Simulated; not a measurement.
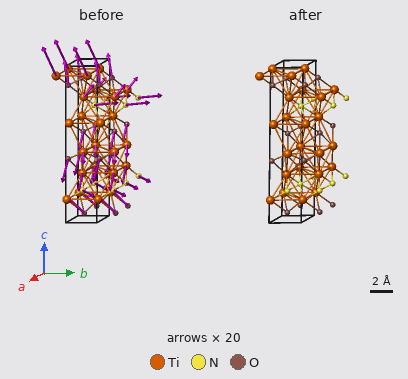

The structure of solid Ti₃NO₂ (a generated structure, set up in P1) (coarse preliminary run) before (left) and after (right) a relaxation, at one scale. The purple arrows give the displacements (the part carried along by the change of the cell is left out), magnified 20 times.

The picture is a ball-and-stick view of the cell of the calculation, repeated 2 × 2 × 1 with one cell outlined, seen slightly off an axis.

Theory: DFT PBE, scalar-relativistic, plane waves, PAW. (plane-wave cutoff 420 eV; k-point mesh 12 × 12 × 2; occupations gaussian; smearing width 0.2 eV; no spin polarisation; cell and atoms relaxed; force threshold 0.025 eV/Å; at most 60 steps)

### What changed between the two?

The run was cut off at its time limit before the relaxation converged, so the last structure is only a point on the way. A Ti atom moves most relative to the cell: 0.19 Å along [2 −1 1]. By element the largest moves are Ti 0.19 Å, N 0.13 Å, O 0.12 Å. The volume changes by +5.3 %, with a 2.940 → 3.043 Å (+3.5 %), b 2.942 → 3.039 Å (+3.3 %), c 15.069 → 14.940 Å (−0.9 %), α 91.1° → 90.2°, γ 119.4° → 120.1°. Among the contacts that change: Ti–Ti 3.616 → 3.418 Å, Ti–Ti 3.488 → 3.315 Å, Ti–Ti 2.869 → 3.012 Å, N–Ti 1.630 → 1.755 Å. Bond angles that change, for instance: Ti–O–Ti 102.9° → 96.3°, Ti–O–Ti 74.6° → 80.8°, Ti–N–Ti 94.3° → 88.6°. The space group stays P1 (No. 1). The energy falls by 313 meV per atom in 1 geometry step. The largest force component goes from 7 to 4 eV/Å. The pressure goes from 38.89 to 11.88 GPa. The run took 9.5 min on 1 thread of Intel(R) Xeon(R) Processor @ 2.50GHz (Skylake/Cascade Lake), on a shared host, peak memory 1 GiB.
